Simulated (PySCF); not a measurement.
**CH₇NOSi₂ (SMILES [SiH3]N[C]O[SiH3]) (triplet): density, localisation and related maps**

The calculation's input:

```
{"job": {"kind": "epr"}, "charge": 0, "multiplicity": 3}
C     -0.312917    -0.339399    -1.349426
O     -1.210777     0.651411    -1.264817
Si    -1.139703     1.883722    -0.103083
N     -0.083530    -1.307811    -0.409860
Si     1.403566    -1.352291     0.526787
H     -1.404959     1.325620     1.255366
H     -2.201957     2.852807    -0.478028
H      0.210708     2.517393    -0.126397
H     -0.663273    -2.149852    -0.457558
H      1.249068    -2.454199     1.523096
H      1.581112    -0.038508     1.212767
H      2.610875    -1.616206    -0.312697
```

Launched as:

```sh
OMP_NUM_THREADS=1 python cluster_run.py task.json out
```

Geometry: PBE0-D3(BJ)/def2-SVP.

These are results of UKS B3LYP, IGLO-III on C N O Si, pcH-1 on H, non-relativistic, mean-field spin-orbit, GIAO (PySCF), not measurements.

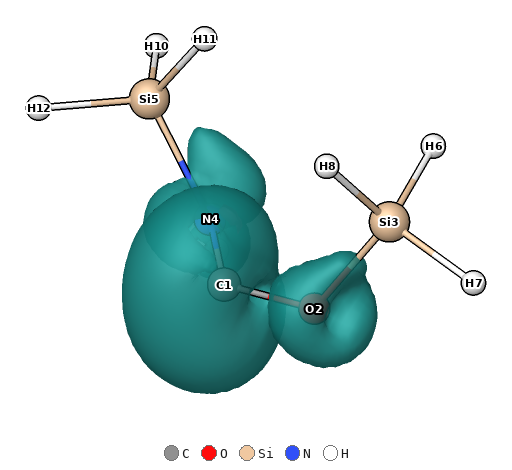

Figure 1. Isosurfaces of the spin density at +0.04 (teal) and −0.04 e/Å³ (pink), seen at an oblique angle.

> Where is the unpaired spin?

The unpaired spin (2 electrons) lies mostly on C1 (about 1.3), O2 (about 0.2), N4 (about 0.2) and Si5 (about 0.1), in electrons by Hirshfeld's partition.

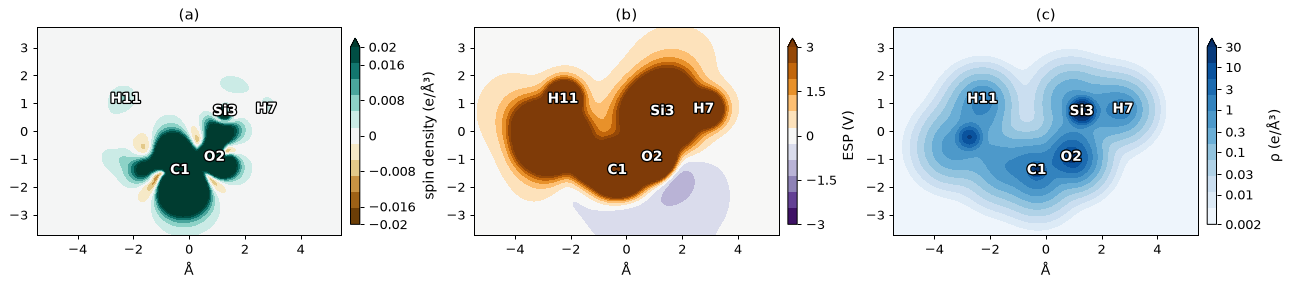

Figure 2. (a) spin density; (b) molecular electrostatic potential; (c) total electron density on the plane of atoms O2, Si3 and H7.

> Interpret the plot.

- Atoms in the plane: C, O, Si and H.
- C–O (1.34 Å): ρ is about 2.3 e/Å³ halfway, with its minimum of 2 e/Å³ about 0.5 Å from C.
- Si–O (1.70 Å): ρ is about 1 e/Å³ halfway.
- Si–H (1.49 Å): the density is about 0.83 e/Å³ at the midpoint.
- In this plane, outside the dense part of the molecule, the potential is most negative (−1.2 V) near O2.

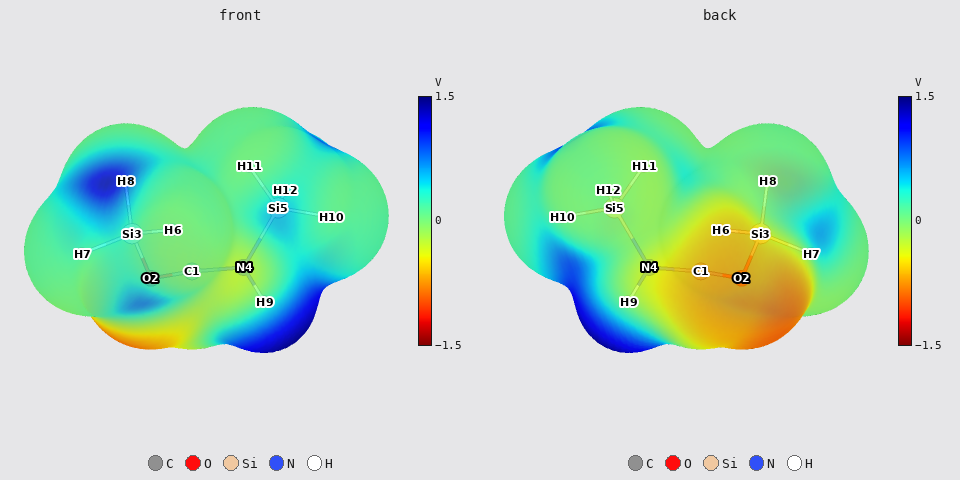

Figure 3. The electrostatic potential painted on the density surface at 0.001 e/bohr³, seen from the front and from behind; red is negative and blue positive.

> Describe the electrostatic potential map.

The most negative region (about −0.9 V, or −21 kcal/mol for a unit charge) lies over O2, the most positive (about +1.4 V, or +32 kcal/mol for a unit charge) over H9.

Timing: the PySCF run behind this (12 atoms in its input) took 88 s (wall time) on one thread of Arm Neoverse V1, with a peak memory of 1 GiB. The host was shared with other jobs.
